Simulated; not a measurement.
# Distances in 80SiO₂–20Na₂O (mol %) glass

An 80SiO₂–20Na₂O (mol %) glass at 2.38 g/cm³. The cell comes from a melt at 4500 K, run with the pair potential of Pedone and co-workers (2006) and cooled to 300 K at 10 K/ps; the structure is a snapshot at 300 K. g(r) compares the number of pairs at each distance with that of a uniform spread of atoms, here smoothed by 0.07 Å.

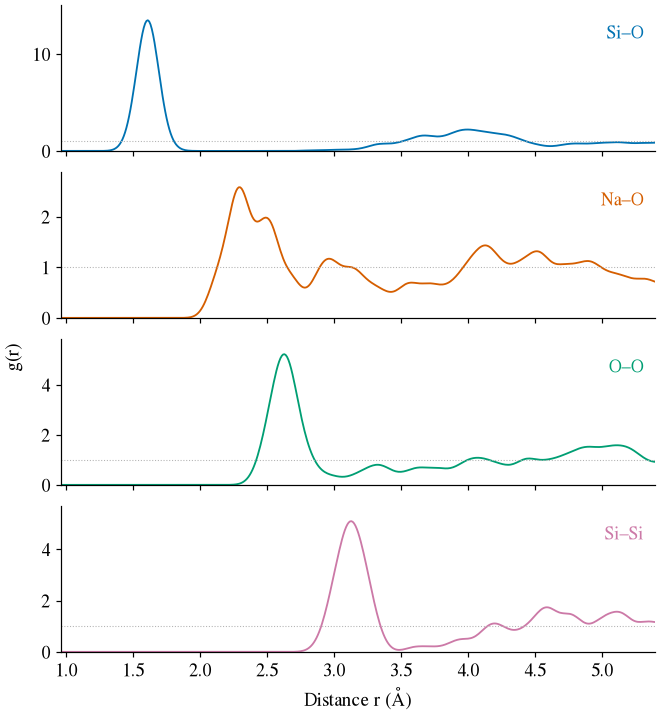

The Si–O bonds average 1.62 Å, with a spread of 0.05 Å, and no Si–O pair lies between 1.77 and 2.84 Å, so neighbours can be counted without a choice of cutoff: every Si atom has four. The first O–O peak is at 2.63 Å, 1.63 times the bond length; in a regular tetrahedron the edge is 1.63 times the distance from the centre to a corner. g(r) of Na–O peaks at 2.3 Å. The first shell has no sharp end: counted to 2.8 Å, a Na atom has 3.6 O neighbours on average, and 0.1 Å less or more makes that 3.5 or 3.8. The curves end at 5.4 Å, half the width of the periodic box.

Unless a measurement is named, the values are calculated.

Cost of the run (SCF, PBE, Na2Si4O9, 90 atoms, k-mesh 1×1×1, cutoff 420 eV): 14 s of wall time on 4 threads of Arm Neoverse V2, shared host.
